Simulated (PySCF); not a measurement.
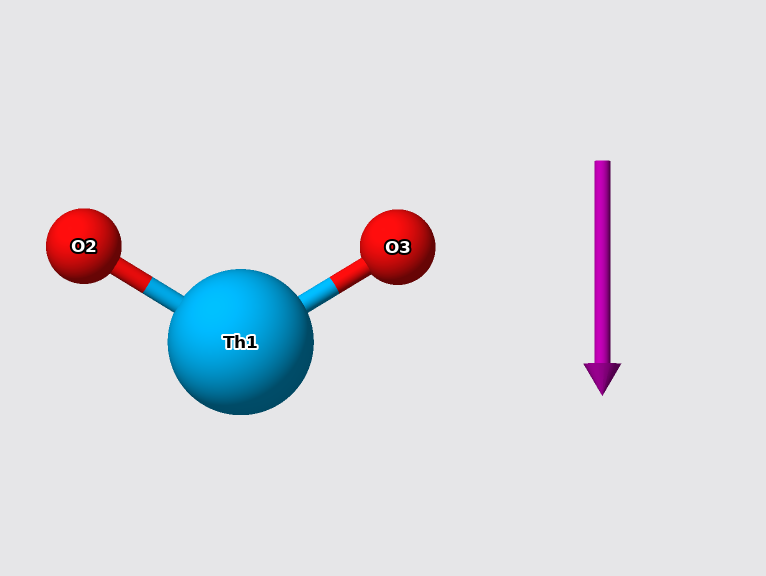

The arrow beside the molecule shows the direction of the dipole moment, from the negative to the positive end (its length means nothing). Charge 0, singlet. The computed structure is the end point of a BP86/RSC97/def2-TZVP with core potentials optimisation. Properties computed with RKS-based BP86, Th Stuttgart RSC 1997 with ECP60, O def2-TZVP; scalar-relativistic core potentials; density fitting (PySCF 2.14.0).

Q: Estimate the dipole moment.

A: 6.43 D; it points from the side of O2, O3 to the side of Th1 (the outermost atoms at the two ends).

The search tried a few shapes and spins; others may lie lower.

Timing: the PySCF run behind this (3 atoms in its input) took 42 s on 4 threads (processor not recorded).
